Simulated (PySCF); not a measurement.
# Geometry relaxation of B3N3H6

The run: geometry relaxation of B3N3H6. Method and program: PBE0-D3(BJ)/def2-SVP geometry optimisation, gas phase (PySCF 2.14.0).

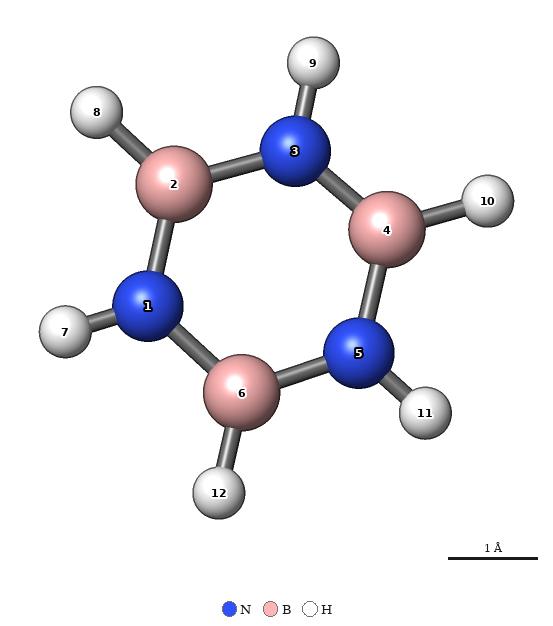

**Figure 1.** The input geometry (ball-and-stick view, seen on its broad side; atoms are numbered from 1 in the order of the input). Bond lengths as drawn: B–H 1.17 to 1.20 Å, B–N 1.36 to 1.44 Å and H–N 0.98 to 1.03 Å.

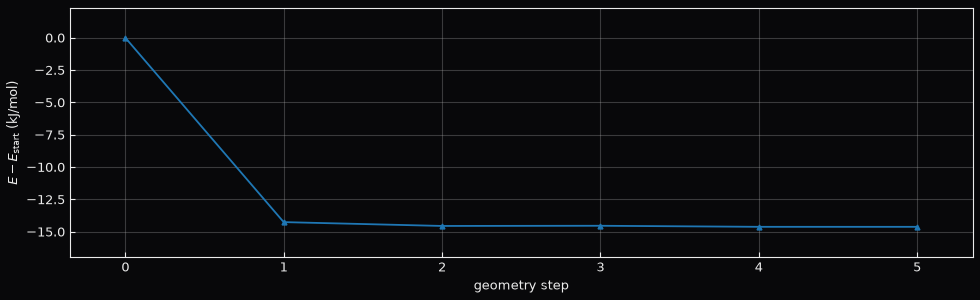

**Figure 2.** Progress of the relaxation, step by step (steps are counted from 0).

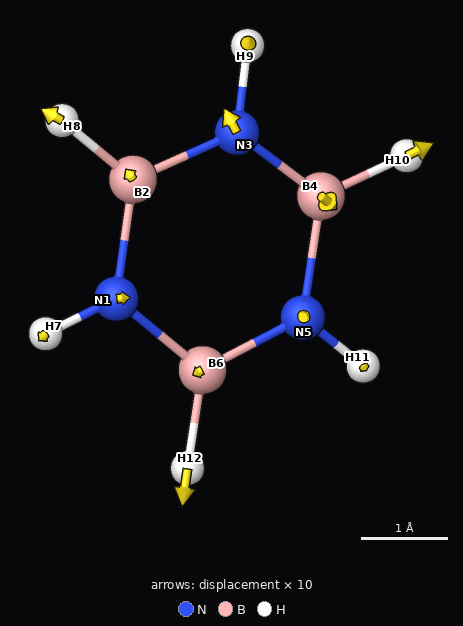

**Figure 3.** The starting structure with the displacements as yellow arrows, magnified 10 times (ball-and-stick view, seen at a tilt). The two geometries are laid on each other by the best rigid fit. Over 5 geometry steps the energy falls by 14.6 kJ/mol. Largest force component: 2.9 eV/Å at the start, 0.0043 eV/Å at the end. H12 moves most after the best rigid fit: 0.047 Å. Largest moves by element: H 0.047 Å, B 0.035 Å, N 0.034 Å. Among the contacts that change: N3–B4 1.364 → 1.427 Å, B6–H12 1.171 → 1.210 Å, N1–H7 0.983 → 1.011 Å, N5–B6 1.405 → 1.427 Å. Among the angles that change: N5–B4–H10 119.0° → 121.3°, B2–N1–B6 120.6° → 122.6°, N3–B4–H10 123.3° → 121.3°. (Atoms are counted from 1 in the order of the input.)

The input that produced these results follows, with the program's output.

## Input
```
{"job": {"xc": "PBE0", "basis": "def2-SVP", "d3": "d3bj", "grid": 2, "kind": "geom", "shake": 0.01}, "charge": 0, "multiplicity": 1}
N      0.684325    -1.240630    -0.162819
B      1.422325    -0.071912     0.157684
N      0.700172     1.147199     0.312994
B     -0.651600     1.255539     0.168484
N     -1.386965     0.058663    -0.166146
B     -0.747002    -1.181079    -0.334751
H      1.153822    -2.095595    -0.286643
H      2.609915    -0.117439     0.287032
H      1.239126     1.986174     0.575004
H     -1.246554     2.274920     0.322966
H     -2.393955     0.109809    -0.259270
H     -1.345118    -2.153233    -0.597536
```

The first line tells a small driver script what to run in PySCF; the rest is the geometry in Å.

Run as:
```bash
OMP_NUM_THREADS=1 python <driver script> task.json out
```

## Output
```
step   0  E = -242.19807220  max force = 0.055875
step   1  E = -242.20350155  max force = 0.005455
step   2  E = -242.20361465  max force = 0.001944
step   3  E = -242.20360919  max force = 0.001834
step   4  E = -242.20364031  max force = 0.000185
step   5  E = -242.20364057  max force = 0.000083
optimisation converged
```

## Trajectory as extended XYZ (Å, eV, eV/Å), 6 frames, from step=0 to step=5
```
12
Properties=species:S:1:pos:R:3:forces:R:3 step=0 energy=-6590.54524
N     0.6843   -1.2406   -0.1628   -1.1700   1.4695   0.0954
B     1.4223   -0.0719    0.1577    0.0083  -0.3124  -0.0799
N     0.7002    1.1472    0.3130    2.8732   0.8282   0.5762
B    -0.6516    1.2555    0.1685   -2.6141  -0.4977  -0.3412
N    -1.3870    0.0587   -0.1661   -0.0338   0.7079   0.1425
B    -0.7470   -1.1811   -0.3347    0.9730  -0.0260   0.1634
H     1.1538   -2.0956   -0.2866    0.6494  -1.2268  -0.1639
H     2.6099   -0.1174    0.2870    0.3465   0.0567   0.0713
H     1.2391    1.9862    0.5750   -0.4325  -0.6767  -0.2583
H    -1.2466    2.2749    0.3230   -0.1587   0.4803   0.0563
H    -2.3940    0.1098   -0.2593    0.0955   0.0189  -0.0222
H    -1.3451   -2.1532   -0.5975   -0.5368  -0.8218  -0.2396
12
Properties=species:S:1:pos:R:3:forces:R:3 step=1 energy=-6590.69298
N     0.7012   -1.2207   -0.1850    0.2517  -0.0795   0.0063
B     1.4606   -0.0572    0.1386    0.0953   0.0539   0.0254
N     0.7480    1.1670    0.3020   -0.0094  -0.2805  -0.0456
B    -0.6636    1.2503    0.1573   -0.1386   0.2787   0.0168
N    -1.3654    0.0599   -0.1728   -0.1069  -0.2177  -0.0314
B    -0.7103   -1.1966   -0.3477   -0.2142  -0.0076  -0.0440
H     1.1935   -2.0967   -0.3067   -0.0392   0.0266   0.0072
H     2.6639   -0.1010    0.2726   -0.0436  -0.0307  -0.0159
H     1.2558    2.0029    0.5318    0.1868   0.2350   0.0727
H    -1.2425    2.3041    0.3083   -0.0037  -0.0418  -0.0088
H    -2.3697    0.0987   -0.2813   -0.0146   0.0180   0.0009
H    -1.3345   -2.1979   -0.6255    0.0364   0.0457   0.0166
12
Properties=species:S:1:pos:R:3:forces:R:3 step=2 energy=-6590.69605
N     0.7079   -1.2237   -0.1862    0.0229   0.0500   0.0058
B     1.4652   -0.0589    0.1390   -0.0309   0.0020  -0.0026
N     0.7456    1.1623    0.3018    0.0677   0.1000   0.0326
B    -0.6701    1.2576    0.1562   -0.0040  -0.0247  -0.0056
N    -1.3714    0.0597   -0.1723    0.0339  -0.0279   0.0074
B    -0.7089   -1.1928   -0.3479   -0.0677  -0.0396  -0.0158
H     1.1962   -2.1011   -0.3076   -0.0263  -0.0020  -0.0011
H     2.6668   -0.1039    0.2721   -0.0054  -0.0016  -0.0022
H     1.2618    2.0011    0.5343   -0.0040  -0.0324  -0.0074
H    -1.2491    2.3098    0.3063    0.0053  -0.0187  -0.0068
H    -2.3761    0.0961   -0.2805    0.0031  -0.0014  -0.0033
H    -1.3307   -2.1934   -0.6239    0.0054  -0.0038  -0.0010
12
Properties=species:S:1:pos:R:3:forces:R:3 step=3 energy=-6590.69590
N     0.7038   -1.2190   -0.1865   -0.0265  -0.0174  -0.0104
B     1.4627   -0.0550    0.1397    0.0025  -0.0075  -0.0027
N     0.7517    1.1709    0.3053   -0.0291   0.0211   0.0025
B    -0.6660    1.2550    0.1560    0.0054  -0.0139   0.0029
N    -1.3691    0.0554   -0.1717    0.0108   0.0202   0.0075
B    -0.7146   -1.2000   -0.3501    0.0763   0.0850   0.0298
H     1.1924   -2.0957   -0.3075    0.0153  -0.0136  -0.0005
H     2.6635   -0.1067    0.2707    0.0165  -0.0026   0.0019
H     1.2704    2.0099    0.5383   -0.0638  -0.0943  -0.0281
H    -1.2501    2.3035    0.3032   -0.0104   0.0075  -0.0025
H    -2.3737    0.0956   -0.2798   -0.0010   0.0196   0.0011
H    -1.3338   -2.2014   -0.6260    0.0041  -0.0041  -0.0016
12
Properties=species:S:1:pos:R:3:forces:R:3 step=4 energy=-6590.69675
N     0.7058   -1.2208   -0.1866    0.0075   0.0023  -0.0009
B     1.4638   -0.0566    0.1394   -0.0014  -0.0011  -0.0013
N     0.7484    1.1668    0.3042   -0.0095  -0.0041   0.0012
B    -0.6680    1.2558    0.1565    0.0039   0.0016  -0.0012
N    -1.3697    0.0576   -0.1712    0.0002  -0.0088   0.0034
B    -0.7114   -1.1960   -0.3485   -0.0035   0.0062  -0.0007
H     1.1935   -2.0982   -0.3081   -0.0029  -0.0020   0.0003
H     2.6652   -0.1053    0.2710    0.0007   0.0000  -0.0001
H     1.2653    2.0042    0.5362    0.0046   0.0035   0.0009
H    -1.2504    2.3057    0.3036   -0.0016   0.0000  -0.0010
H    -2.3743    0.0969   -0.2801    0.0002   0.0043  -0.0006
H    -1.3310   -2.1974   -0.6251    0.0018  -0.0018  -0.0001
12
Properties=species:S:1:pos:R:3:forces:R:3 step=5 energy=-6590.69676
N     0.7060   -1.2207   -0.1869    0.0026   0.0024  -0.0005
B     1.4638   -0.0566    0.1394    0.0003  -0.0012  -0.0006
N     0.7482    1.1667    0.3045   -0.0038   0.0008   0.0015
B    -0.6682    1.2557    0.1566    0.0031   0.0008  -0.0003
N    -1.3698    0.0574   -0.1708    0.0005  -0.0043   0.0020
B    -0.7113   -1.1959   -0.3485   -0.0025   0.0017  -0.0006
H     1.1934   -2.0983   -0.3085   -0.0013  -0.0007   0.0001
H     2.6652   -0.1051    0.2710    0.0003   0.0005   0.0000
H     1.2654    2.0042    0.5365    0.0003  -0.0010  -0.0005
H    -1.2508    2.3056    0.3031   -0.0006   0.0001  -0.0005
H    -2.3743    0.0972   -0.2800    0.0005   0.0017  -0.0005
H    -1.3304   -2.1976   -0.6252    0.0007  -0.0009  -0.0002
```

## Key numbers

```tsv
quantity	value
outcome	converged
total energy	−242.203641 hartree
dipole moment	0.00 D
point group	D3h
hardware	1 CPU thread, shared host
wall time	34 s
peak memory	0.62 GiB
```

Hardware used: one thread of Arm Neoverse V2. The machine was shared with other jobs.
